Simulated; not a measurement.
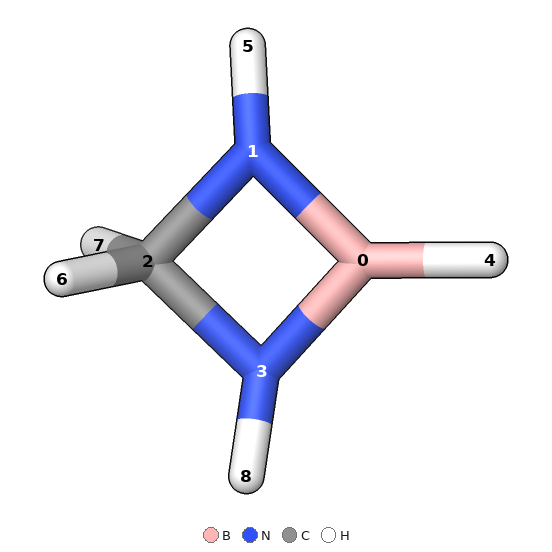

The picture shows the input geometry. Atoms are numbered from 0, in the order of the input.

Input:

```yaml
crystal:
  periodic: [false, false, false]
  atoms:
    - {symbol: B, position_ang: [-0.538099, 0.903828, -0.424192]}
    - {symbol: N, position_ang: [0.763940, 0.350105, -0.630863]}
    - {symbol: C, position_ang: [0.430096, -0.702400, 0.321981]}
    - {symbol: N, position_ang: [-0.891547, -0.116161, 0.513494]}
    - {symbol: H, position_ang: [-1.109556, 1.851861, -0.864610]}
    - {symbol: H, position_ang: [1.686504, 0.721989, -0.761457]}
    - {symbol: H, position_ang: [0.419966, -1.707135, -0.117078]}
    - {symbol: H, position_ang: [1.046892, -0.704084, 1.228587]}
    - {symbol: H, position_ang: [-1.719798, -0.644404, 0.717039]}
basis:
  gaussian: {orbitals: "6-31G*"}
hamiltonian: {xc: {name: PBE}}
md: {timestep: 1 fs, n_steps: 30, ensemble: nvt_nose_hoover, temperature: 500, initial_velocities: maxwell_boltzmann, seed: 765}
```

Command:

```sh
dft run in.yaml --threads 2 --pin off --events-out ev --progress --plain --max-ram 4352MiB
```

What the program printed (its end):

```
mean field -4768.65325953 eV, -175.2447749785 hartree, gradient 1.6e-5 eV, S^2 0.000000; 1 other end points of the search recorded, 0 dependent functions left out
the calculation of the forces begins
reference -4768.65328204 eV, -175.2447758057 hartree; 15, 15 occupied and 55, 55 virtual orbitals, 888 factors
md step    30: t =    30.00 fs  T =   232.7 K  F+E_penalty+E_count = -4768.65325953 eV  E_kin = 0.210519 eV  conserved = -4768.45174449 eV  (49 SCF iters)
Total energy: -4768.65328204 eV, -175.2447758057 hartree
Atom 0 at    -0.562154     0.927918    -0.396852 Å, force     0.796734    -0.189218    -0.343246 eV/Å
Atom 1 at     0.791033     0.316370    -0.677500 Å, force     0.613587     2.125252     0.042685 eV/Å
Atom 2 at     0.415211    -0.702853     0.347575 Å, force     1.499558    -1.202282    -0.603752 eV/Å
Atom 3 at    -0.882186    -0.131465     0.476714 Å, force    -0.488930     0.839516     0.095688 eV/Å
Atom 4 at    -1.219957     1.893337    -0.718366 Å, force     0.340039    -0.100839    -0.126866 eV/Å
Atom 5 at     1.660810     0.948533    -0.538281 Å, force    -1.459800    -1.542690    -0.098436 eV/Å
Atom 6 at     0.467405    -1.764674    -0.091848 Å, force    -0.196457     0.946452     0.482616 eV/Å
Atom 7 at     1.079594    -0.677185     1.245107 Å, force    -0.341419     0.019729    -0.043669 eV/Å
Atom 8 at    -1.735069    -0.453301     0.866849 Å, force    -0.763312    -0.895920     0.594980 eV/Å
Dipole moment:     0.015027    -0.136705     0.341330 e Å
```

The calculation finished and met its thresholds.

Time and hardware: the run behind this (9 atoms in its input) needed 25 s on 2 threads of Arm Neoverse V2. The host was shared, and the program was a development build.
